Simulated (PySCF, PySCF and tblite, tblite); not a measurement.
# C6H6Se: a path driven as ring inversion, and NMR exchange

Aim: the barrier and rate of ring inversion in C6H6Se (`C1=CC=C[Se]C=C1`), and what it does to NMR lines.

Programs: PySCF 2.14.0 with density-fitted response routines of our own, and tblite 0.8.0. All values are computed, except where a source is named. Atoms count from 0 throughout.

## (1) The molecule as given

13 atoms, charge 0, multiplicity 1; geometry from: force field or distance geometry start.

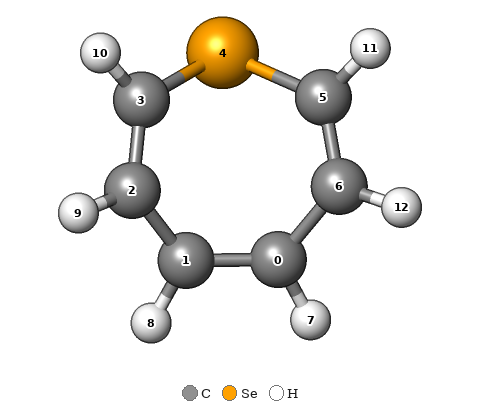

The starting geometry (carbon grey, selenium orange, hydrogen white), atoms numbered.

## (2) GFN2-xTB relaxation, start minimum

The job: settings as JSON, then the geometry in Å.

```
{"job": {"xc": "GFN2-xTB", "basis": "xTB", "kind": "relax"}, "charge": 0, "multiplicity": 1}
C      0.852200    -1.045300    -0.546600
C     -0.472400    -1.300000    -0.408700
C     -1.423600    -0.455700     0.332100
C     -1.525000     0.877400     0.167400
Se    -0.483300     1.810700    -1.118900
C      1.086100     1.392100    -0.119500
C      1.544200     0.146100    -0.008300
H      1.471100    -1.816200    -0.966100
H     -0.816500    -2.281300    -0.713200
H     -2.138500    -0.943200     0.996200
H     -2.234000     1.428300     0.772400
H      1.638100     2.201300     0.342100
H      2.497200    -0.013800     0.482700
```

The run is started by

```sh
OMP_NUM_THREADS=1 python ens_run.py task.json out
```

The driver reads the study from task.json and runs its stages one after another.

What it wrote:

```text
step      E/eV     max force
  0    -516.55201    1.184
  1    -516.60307    0.654
  2    -516.62194    0.320
  3    -516.63493    0.260
  4    -516.64033    0.220
  5    -516.64698    0.182
  6    -516.65057    0.182
  7    -516.65352    0.139
  8    -516.65565    0.109
  9    -516.65723    0.099
 10    -516.65852    0.138
 11    -516.66003    0.155
 12    -516.66199    0.116
 13    -516.66394    0.109
 14    -516.66534    0.089
 15    -516.66639    0.113
 16    -516.66765    0.108
 17    -516.66921    0.099
 18    -516.67045    0.075
 19    -516.67127    0.096
 20    -516.67197    0.111
 21    -516.67280    0.094
 22    -516.67370    0.073
 23    -516.67440    0.061
 24    -516.67489    0.058
 25    -516.67533    0.064
 26    -516.67571    0.050
 27    -516.67595    0.035
 28    -516.67607    0.021
 29    -516.67617    0.024
 30    -516.67631    0.027
 31    -516.67643    0.026
 32    -516.67649    0.019
 33    -516.67652    0.015
 34    -516.67655    0.015
 35    -516.67659    0.017
 36    -516.67663    0.014
 37    -516.67665    0.013
 38    -516.67667    0.011
 39    -516.67670    0.015
 40    -516.67672    0.014
 41    -516.67674    0.009
 42    -516.67675    0.005
 43    -516.67675    0.005
 44    -516.67676    0.005
 45    -516.67676    0.003
```

The energy fell by 0.125 eV, and the atoms moved 0.11 Å (root mean square).

## (3) Relaxed scan, ring torsion 3 driven

The job: settings as JSON, then the geometry in Å.

```
{"job": {"xc": "GFN2-xTB", "basis": "xTB", "coordinate": [["t", [2, 3, 4, 5], 1.0]], "kind": "drive"}, "charge": 0, "multiplicity": 1}
C      0.848571    -1.040835    -0.493412
C     -0.458263    -1.303406    -0.348503
C     -1.454213    -0.464847     0.284083
C     -1.592879     0.853584     0.175594
Se    -0.490829     1.958721    -0.936596
C      1.156979     1.405978    -0.129027
C      1.558085     0.140235    -0.049506
H      1.484524    -1.821582    -0.894304
H     -0.817057    -2.283858    -0.639406
H     -2.171486    -1.000179     0.899007
H     -2.362825     1.391624     0.711517
H      1.757441     2.219351     0.254968
H      2.537563    -0.054300     0.377198
```

What it wrote:

```text
point  coordinate     E/eV
  0    -42.700     -516.65240
  1    -28.800     -516.59887
  2    -14.600     -516.53969
  3      0.000     -516.50550
  4     14.600     -516.53972
  5     28.800     -516.59860
  6     42.700     -516.65238
  7     56.400     -516.67655
```

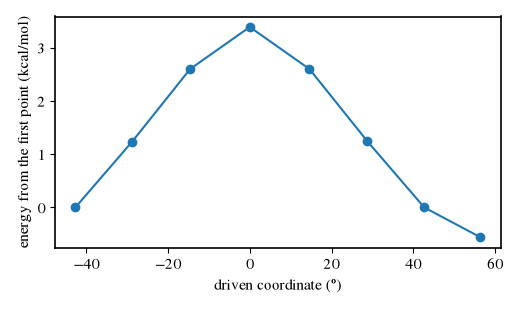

Energy along the scan.

## (4) Nudged elastic band, leg 1

The job, as its differences from that of step 3:

```diff
@@ -1,2 +1,2 @@
-{"job": {"xc": "GFN2-xTB", "basis": "xTB", "coordinate": [["t", [2, 3, 4, 5], 1.0]], "kind": "drive"}, "charge": 0, "multiplicity": 1}
+{"job": {"xc": "GFN2-xTB", "basis": "xTB", "kind": "neb"}, "charge": 0, "multiplicity": 1}
 C      0.848571    -1.040835    -0.493412
```

What it wrote:

```text
image   E - E0 / eV
  0       0.0000
  1       0.0408
  2       0.1220
  3       0.1707
  4       0.1227
  5       0.0434
  6       0.0000
```

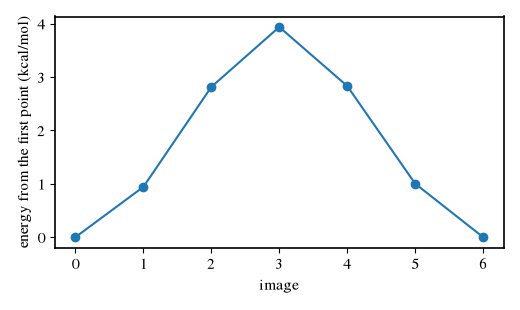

Energy along the band.

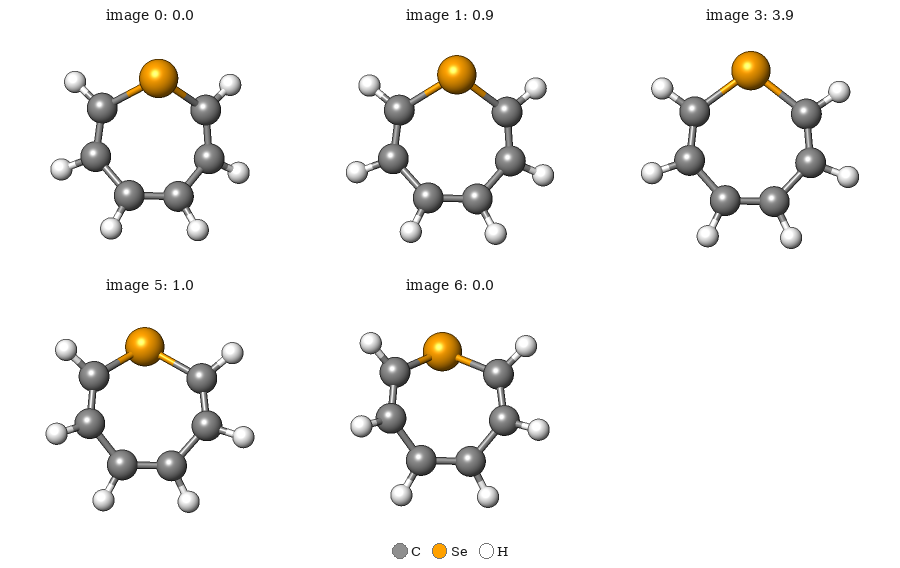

Images along the band, with energies in kcal/mol.

## (5) Saddle search, leg 1

The job: settings as JSON, then the geometry in Å.

```
{"job": {"xc": "GFN2-xTB", "basis": "xTB", "kind": "saddle"}, "charge": 0, "multiplicity": 1}
C      0.877537    -1.068668    -0.218795
C     -0.426947    -1.331903    -0.066717
C     -1.580140    -0.475044     0.159221
C     -1.696309     0.842254     0.298600
Se    -0.424141     2.262690     0.276040
C      1.268984     1.438023    -0.023001
C      1.636431     0.171988    -0.200600
H      1.511364    -1.931412    -0.389244
H     -0.703601    -2.378118    -0.126867
H     -2.509763    -1.031024     0.227572
H     -2.678076     1.272712     0.458759
H      2.025219     2.214119    -0.041577
H      2.699442     0.014383    -0.353392
```

What it wrote:

```text
step      E/eV     max force
  0    -516.50609   0.0460
  1    -516.50633   0.0010
lowest wavenumbers (cm-1): -88.1 222.1 232.6 335.1 351.8 475.9
```

Point group C2v; 1 imaginary mode, 88i cm⁻¹, carried by C5, C3, Se4, C0. Steps downhill from it reached both ends.

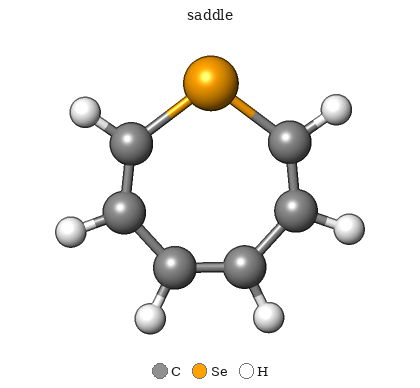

The saddle point.

## (6) Shieldings, start: PBE0/pcSseg-1

The job: settings as JSON, then the geometry in Å.

```
{"job": {"kind": "nmr", "xc": "PBE0", "basis": "pcSseg-1", "pop": false}, "charge": 0, "multiplicity": 1}
C      0.848571    -1.040835    -0.493412
C     -0.458263    -1.303406    -0.348503
C     -1.454213    -0.464847     0.284083
C     -1.592879     0.853584     0.175594
Se    -0.490829     1.958721    -0.936596
C      1.156979     1.405978    -0.129027
C      1.558085     0.140235    -0.049506
H      1.484524    -1.821582    -0.894304
H     -0.817057    -2.283858    -0.639406
H     -2.171486    -1.000179     0.899007
H     -2.362825     1.391624     0.711517
H      1.757441     2.219351     0.254968
H      2.537563    -0.054300     0.377198
```

What it wrote:

```text
coarse grid: 53248 points
cycle   1  E = -2632.8492841446  dE =  8.642e-02  |g| = 7.221e-01  |ddm| = 3.740e+00
cycle   2  E = -2632.8474979532  dE =  1.786e-03  |g| = 5.169e-01  |ddm| = 6.568e-01
cycle   3  E = -2632.8772892004  dE = -2.979e-02  |g| = 1.734e-01  |ddm| = 5.486e-01
cycle   4  E = -2632.8842361320  dE = -6.947e-03  |g| = 6.558e-02  |ddm| = 2.519e-01
cycle   5  E = -2632.8853335258  dE = -1.097e-03  |g| = 1.569e-02  |ddm| = 6.355e-02
cycle   6  E = -2632.8854017613  dE = -6.824e-05  |g| = 2.435e-03  |ddm| = 2.026e-02
cycle   7  E = -2632.8854031479  dE = -1.387e-06  |g| = 1.001e-03  |ddm| = 3.730e-03
final grid: 112560 points
cycle   8  E = -2632.8854076861  dE =  1.270e-07  |g| = 1.240e-03  |ddm| = 2.661e-03
cycle   9  E = -2632.8854073387  dE =  3.474e-07  |g| = 1.665e-03  |ddm| = 3.111e-03
cycle  10  E = -2632.8854080729  dE = -7.342e-07  |g| = 2.854e-04  |ddm| = 1.863e-03
cycle  11  E = -2632.8854080939  dE = -2.100e-08  |g| = 1.400e-05  |ddm| = 2.253e-04
cycle  12  E = -2632.8854080940  dE = -6.730e-11  |g| = 6.754e-06  |ddm| = 3.286e-05
converged SCF energy = -2632.8854080940

GIAO shielding tensors (ppm)
atom      isotropic    diamagn.    paramagn.     s11        s22        s33       span
  0 C       42.985     253.442    -210.456    -76.844     46.422    159.378    236.222
  1 C       42.991     253.450    -210.458    -76.833     46.421    159.386    236.219
  2 C       43.962     253.723    -209.761    -69.823     55.098    146.611    216.433
  3 C       49.950     253.395    -203.446    -24.685     23.925    150.610    175.295
  4 Se    1576.778    2997.714   -1420.936   1139.663   1547.896   2042.773    903.110
  5 C       49.934     253.401    -203.467    -24.691     23.892    150.601    175.292
  6 C       43.956     253.710    -209.753    -69.828     55.100    146.597    216.425
  7 H       24.901      29.497      -4.597     22.005     25.720     26.978      4.973
  8 H       24.901      29.506      -4.605     22.004     25.720     26.978      4.974
  9 H       24.960      29.315      -4.355     23.099     23.588     28.192      5.092
 10 H       26.174      30.002      -3.827     19.201     26.640     32.683     13.482
 11 H       26.174      29.991      -3.818     19.200     26.639     32.682     13.483
 12 H       24.959      29.291      -4.332     23.098     23.587     28.191      5.093
```

Wall time 17 s (1 thread of AMD EPYC 7B13, shared host); peak memory 0.77 GiB.

This run: HOMO -6.01 eV, LUMO -1.46 eV; dipole 1.60 D.

## (7) Shieldings, saddle of leg 1: PBE0/pcSseg-1

The job: settings as JSON, then the geometry in Å.

```
{"job": {"kind": "nmr", "xc": "PBE0", "basis": "pcSseg-1", "pop": false}, "charge": 0, "multiplicity": 1}
C      0.877490    -1.069379    -0.216384
C     -0.427540    -1.331305    -0.072404
C     -1.580178    -0.474609     0.159143
C     -1.695862     0.842795     0.300589
Se    -0.424258     2.263603     0.272308
C      1.268443     1.437712    -0.026241
C      1.637077     0.171063    -0.195666
H      1.512677    -1.932316    -0.381520
H     -0.704921    -2.377386    -0.136898
H     -2.509694    -1.031041     0.226101
H     -2.676968     1.271496     0.468787
H      2.023517     2.214838    -0.049406
H      2.700216     0.014528    -0.348410
```

What it wrote:

```text
coarse grid: 53248 points
cycle   1  E = -2632.8340293685  dE =  8.578e-02  |g| = 7.386e-01  |ddm| = 3.862e+00
cycle   2  E = -2632.8155534737  dE =  1.848e-02  |g| = 5.955e-01  |ddm| = 8.250e-01
cycle   3  E = -2632.8599297237  dE = -4.438e-02  |g| = 2.301e-01  |ddm| = 7.240e-01
cycle   4  E = -2632.8739883413  dE = -1.406e-02  |g| = 7.091e-02  |ddm| = 3.148e-01
cycle   5  E = -2632.8751915829  dE = -1.203e-03  |g| = 1.528e-02  |ddm| = 6.668e-02
cycle   6  E = -2632.8752570933  dE = -6.551e-05  |g| = 2.748e-03  |ddm| = 2.040e-02
cycle   7  E = -2632.8752588220  dE = -1.729e-06  |g| = 1.065e-03  |ddm| = 3.474e-03
final grid: 112560 points
cycle   8  E = -2632.8752731607  dE =  1.251e-07  |g| = 1.295e-03  |ddm| = 2.902e-03
cycle   9  E = -2632.8752727719  dE =  3.888e-07  |g| = 1.740e-03  |ddm| = 3.133e-03
cycle  10  E = -2632.8752735844  dE = -8.126e-07  |g| = 3.281e-04  |ddm| = 1.932e-03
cycle  11  E = -2632.8752736121  dE = -2.768e-08  |g| = 1.524e-05  |ddm| = 2.685e-04
cycle  12  E = -2632.8752736122  dE = -7.412e-11  |g| = 7.185e-06  |ddm| = 3.450e-05
converged SCF energy = -2632.8752736122

GIAO shielding tensors (ppm)
atom      isotropic    diamagn.    paramagn.     s11        s22        s33       span
  0 C       46.814     253.442    -206.627    -48.545     62.338    126.649    175.194
  1 C       46.817     253.444    -206.628    -48.543     62.343    126.650    175.192
  2 C       48.716     251.822    -203.106    -53.880     70.500    129.528    183.408
  3 C       46.451     255.622    -209.171    -40.766     67.688    112.429    153.196
  4 Se    1402.815    2996.132   -1593.318   1017.704   1338.826   1851.914    834.210
  5 C       46.446     255.622    -209.175    -40.774     67.682    112.432    153.206
  6 C       48.715     251.823    -203.108    -53.882     70.500    129.528    183.411
  7 H       28.124      29.725      -1.601     25.919     28.503     29.948      4.029
  8 H       28.124      29.725      -1.601     25.919     28.503     29.948      4.029
  9 H       27.687      28.809      -1.122     23.575     29.683     29.802      6.227
 10 H       27.828      29.319      -1.490     25.455     28.221     29.809      4.353
 11 H       27.828      29.319      -1.491     25.455     28.222     29.809      4.354
 12 H       27.687      28.809      -1.122     23.575     29.683     29.802      6.228
```

Run time: 17 s. Hardware: 1 thread of AMD EPYC 7B13, shared host; peak memory 0.86 GiB.

This run: HOMO -5.36 eV, LUMO -2.13 eV; dipole 0.83 D.

(Part 1 of 2 ends here.)
